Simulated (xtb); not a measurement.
**GFN2-xTB run of CH3AlClO (SMILES C[O][Al][Cl])**

Aim: a structure relaxation of CH3AlClO. 

The results are computed with xtb 6.7.1.

2 further runs of the same task are left out: 2 set aside as unsound or not needed.

**1. The system as given**

CH3AlClO has 7 atoms, charge 0, and is taken as a doublet. SMILES: `C[O][Al][Cl]`. All atoms were displaced at random from a relaxed shape. The run starts from this shape.

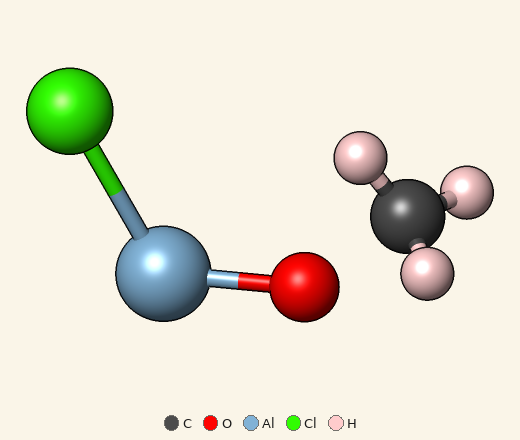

Viewed from a chosen angle; carbon dark grey, oxygen red, aluminium light blue, chlorine green, hydrogen pink.

**2. A geometry optimisation at GFN2-xTB**

The input, geom.xyz:

```xyz
7
start
C     -0.042230     0.988380     0.438880
O      0.885360    -0.172300    -0.272440
Al     0.765480    -1.711550    -0.753530
Cl    -1.217970    -2.666600    -0.515410
H     -0.079460     1.680190    -0.307160
H     -0.781830     0.492990     0.591240
H      0.450870     1.153050     1.104300
```

Started as:

```
$ xtb geom.xyz --uhf 1 -o sloppy > run.log
```

Output:

```text
* xtb version 6.7.1
[...]
          :  # basis functions                  31          :
[...]
          :  # electrons                        23          :
[...]
          :  Hamiltonian                  GFN2-xTB          :
[...]
          :  net charge                          0          :
          :  unpaired electrons                  1          :
[...]
   *** convergence criteria satisfied after 14 iterations ***
[...]
   *** GEOMETRY OPTIMIZATION CONVERGED AFTER 14 ITERATIONS ***
[...]
   *** convergence criteria satisfied after 3 iterations ***
[...]
         ::                     SUMMARY                     ::
         :::::::::::::::::::::::::::::::::::::::::::::::::::::
         :: total energy             -13.433003312638 Eh    ::
         :: gradient norm              0.004855092220 Eh/a0 ::
         :: HOMO-LUMO gap              3.839610014494 eV    ::
         ::.................................................::
         :: SCC energy               -13.516248075595 Eh    ::
         :: -> isotropic ES            0.036100837503 Eh    ::
         :: -> anisotropic ES          0.003570026695 Eh    ::
         :: -> anisotropic XC         -0.001577143387 Eh    ::
         :: -> dispersion             -0.003311070771 Eh    ::
         :: repulsion energy           0.083244762957 Eh    ::
         :: add. restraining           0.000000000000 Eh    ::
         :: total charge               0.000000000000 e     ::
         :::::::::::::::::::::::::::::::::::::::::::::::::::::
[...]
        12        1.0000           -0.3216771              -8.7533 (HOMO)
        13                         -0.1805740              -4.9137 (LUMO)
[...]
     #   Z          covCN         q      C6AA      α(0)
     1   6 C        3.632     0.041    20.275     6.482
     2   8 O        1.586    -0.349    19.918     6.023
     3  13 Al       1.512     0.351   201.919    35.057
     4  17 Cl       0.768    -0.177   104.528    15.639
     5   1 H        0.924     0.045     2.381     2.413
     6   1 H        0.924     0.044     2.401     2.423
     7   1 H        0.924     0.045     2.381     2.413
[...]
     #   Z sym  total        # sym  WBO       # sym  WBO       # sym  WBO
 ---------------------------------------------------------------------------
     1   6 C    3.950 --     6 H    0.981     5 H    0.981     7 H    0.980
                             2 O    0.961
     2   8 O    2.392 --     3 Al   1.385     1 C    0.961
     3  13 Al   2.805 --     2 O    1.385     4 Cl   1.353
     4  17 Cl   1.386 --     3 Al   1.353
     5   1 H    0.998 --     1 C    0.981
     6   1 H    0.998 --     1 C    0.981
     7   1 H    0.998 --     1 C    0.980
 ---------------------------------------------------------------------------
[...]
molecular dipole:
                 x           y           z       tot (Debye)
 q only:        0.372       0.594       0.077
   full:        0.287       0.602       0.110       1.718
molecular quadrupole (traceless):
[...]
          | TOTAL ENERGY              -13.433003312638 Eh   |
          | GRADIENT NORM               0.004855092220 Eh/α |
          | HOMO-LUMO GAP               3.839610014494 eV   |
           -------------------------------------------------
[...]
```

Standard error:

```text
normal termination of xtb
```

It also wrote xtbopt.xyz:

```text
7
 energy: -13.433003312638 gnorm: 0.004855092220 xtb: 6.7.1
C            0.06916716620266        1.06058514582965        0.40399008198372
O            0.20794089908080       -0.24214894251404       -0.09884023726267
Al           0.35736645431296       -1.77292093091239       -0.69737031521937
Cl          -0.76283947633381       -3.49899189301877       -0.92276092235943
H            0.21634151344843        1.78280210108992       -0.40170488964528
H           -0.92807138287601        1.18804461996283        0.82594817615289
H            0.82031482616502        1.24678989956287        1.17661810635018
```

It took 0.07 s on 1 thread of Intel Xeon 6975P-C (Granite Rapids), shared host.

The path in brief:

```csv
step,energy from the first frame kept (eV)
0,0.0000
1,-2.7545
2,-3.1568
3,-3.2617
4,-3.3111
5,-3.3613
6,-3.4203
7,-3.4785
8,-3.5204
9,-3.5280
10,-3.5364
11,-3.5413
12,-3.5429
13,-3.5449
```

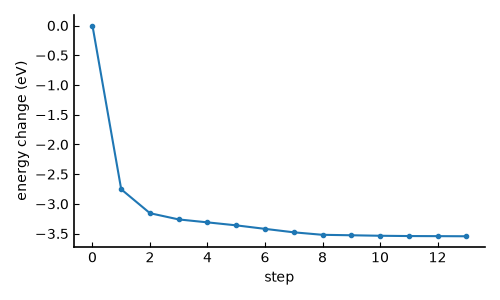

Energy along the run.

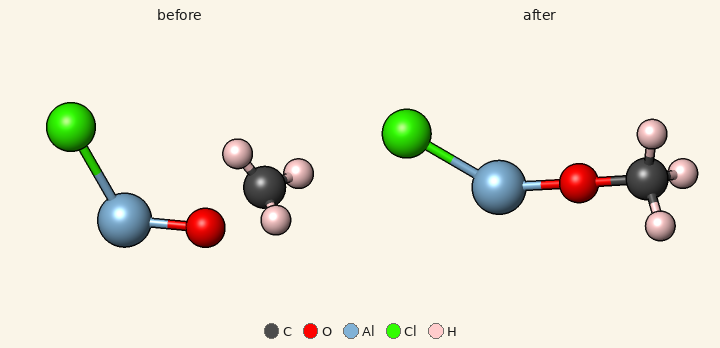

Before and after, at one scale.

After the run. Bond lengths: C1–O2 1.403 Å, O2–Al3 1.650 Å, Al3–Cl4 2.070 Å, C1–H5 1.092 Å, C1–H6 1.090 Å, C1–H7 1.094 Å. Angles: C1–O2–Al3 179.5°, O2–Al3–Cl4 139.8°, O2–C1–H5 109.7°, O2–C1–H6 109.7°, O2–C1–H7 110.1°, H5–C1–H6 109.4°, H5–C1–H7 108.4°, H6–C1–H7 109.6°.

**3. Results**

At GFN2-xTB:

| quantity | value |
| --- | --- |
| total energy at the end | -13.43300 Eh |
| dipole moment | 1.72 D |
| HOMO energy (partly filled) | -8.75 eV |
| LUMO energy | -4.91 eV |
| dispersion energy | -8.69 kJ/mol |
| mean polarisability (D4 model) | 70.5 bohr³ |

**Reading.** At the final geometry: Bond lengths: C1–O2 1.403 Å, O2–Al3 1.650 Å, Al3–Cl4 2.070 Å, C1–H5 1.092 Å, C1–H6 1.090 Å, C1–H7 1.094 Å. Angles: C1–O2–Al3 179.5°, O2–Al3–Cl4 139.8°, O2–C1–H5 109.7°, O2–C1–H6 109.7°, O2–C1–H7 110.1°, H5–C1–H6 109.4°, H5–C1–H7 108.4°, H6–C1–H7 109.6°. The optimisation took 14 steps and changed the energy by -3.545 eV. Mulliken charges run from -0.35 on O2 to +0.35 on Al3.
